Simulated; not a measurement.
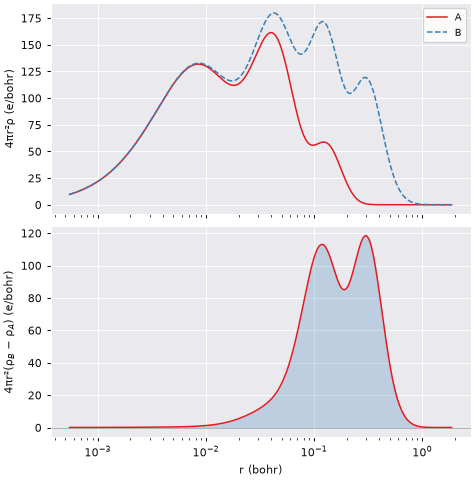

Two charge states of uranium were computed: U³¹⁺ in [Kr] 4d10 4f14 5s1 (high spin); U⁷⁶⁺ in [Ne] 3s2 3p4 (high spin). Theory: scalar-relativistic Kohn-Sham, LDA (Slater exchange, VWN5 correlation), spin-polarised, spherical densities, finite nucleus (computed with the in-house radial solver).

The plot shows both radial densities and the radial density of run B less that of run A; on the logarithmic r axis, areas aren't charges.

> Assign A and B and describe the change of the density.

A is U⁷⁶⁺ in [Ne] 3s2 3p4 (high spin); B is U³¹⁺ in [Kr] 4d10 4f14 5s1 (high spin). B holds 45 electrons more than A where the difference is positive (most at r = 0.30 bohr) and hardly less anywhere, a net change of +45. The energy of B less that of A is −190.1 keV.

Timing: of two timed runs behind this, the shorter took 0.12 s of wall time and the longer 0.22 s, on one thread (processor not recorded).
